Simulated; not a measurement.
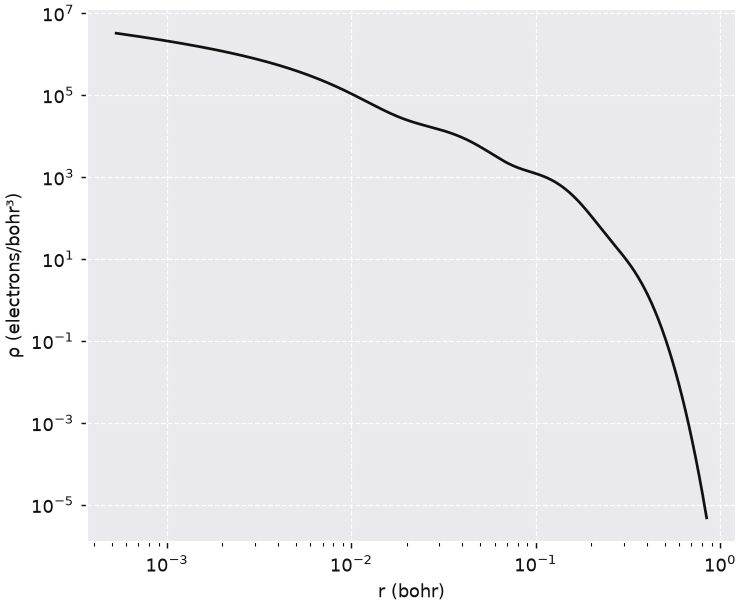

Am⁶⁵⁺ (Z = 95, 30 electrons); electrons: [Ar] 3d10 4s2. Computed with the in-house radial solver: scalar-relativistic Kohn-Sham, PBE, spin-unpolarised, spherical densities, finite nucleus.

The plot shows the electron density ρ(r) on a logarithmic scale.

Question: Read the plot.

Answer: The density falls from 3.2×10⁶ electrons/bohr³ at the inner end (r = 0.00053 bohr) to 0.001 at r = 0.673 bohr, a common measure of the size of an atom or ion. The highest occupied orbital, 4s (⟨r⟩ = 0.272 bohr, −4947 eV), is also the most diffuse and sets the fall-off far out: over the last part drawn ln ρ falls by 31 per bohr, against 2√(−2ε) = 38 for the pure exponential. The steps in the slope mark the shells; the radial density has its minima at 0.017 and 0.075 bohr.

Timing: the run behind this took 0.11 s of wall time on one thread (processor not recorded).
